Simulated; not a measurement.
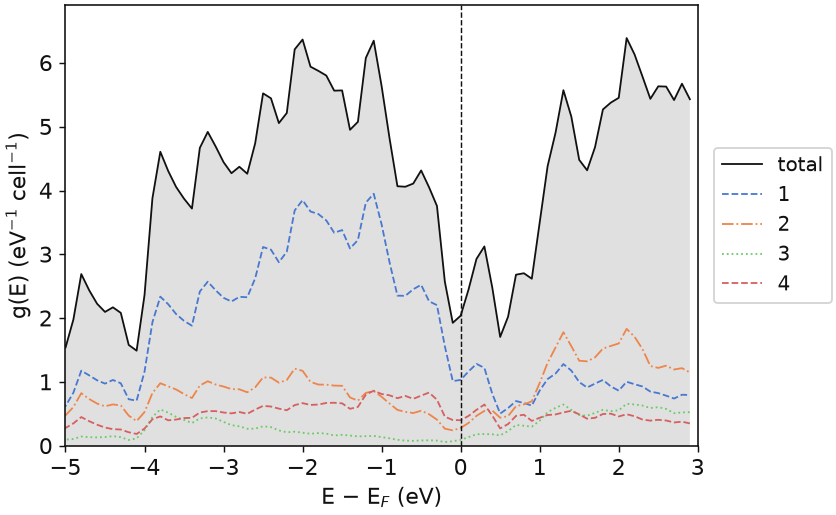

Density of states. Energies are counted from the Fermi level. The partial curves are projected on Löwdin-orthogonalised atomic shells.

The material is Li3Mg3Al2GaSi3, space group P1, 12 atoms in the cell; a = 4.49 Å, b = 7.07 Å, c = 7.99 Å, α = 78.96°, β = 70.56°, γ = 82.76°.

DFT PBE, scalar-relativistic, plane waves, PAW, no spin polarisation, 7×6×5 k mesh, 420 eV cutoff, Gaussian smearing of 0.1 eV.

> Assign each number in the legend. The candidates: Al, Ga, Mg, Si.

1 is Si; 2 is Al; 3 is Mg; 4 is Ga.

> Metal or insulator, and how many states lie at the Fermi level?

It is a metal. The density of states at the Fermi level is about 2.4 per eV and cell (mean within 0.25 eV), or 0.2 per atom.

The structure was built from a prototype or by substitution, so it need not be a known phase. The atoms aren't at rest in this cell (largest force 0.3 eV/Å), so the relaxed material can differ.

The PBE single point behind this (12 atoms in its input) took 11 s (wall time) on 4 threads of AMD EPYC 9R45 (Zen 5), with a peak memory of 1.1 GiB. The host was shared, so the time is rough. The program was a development build.
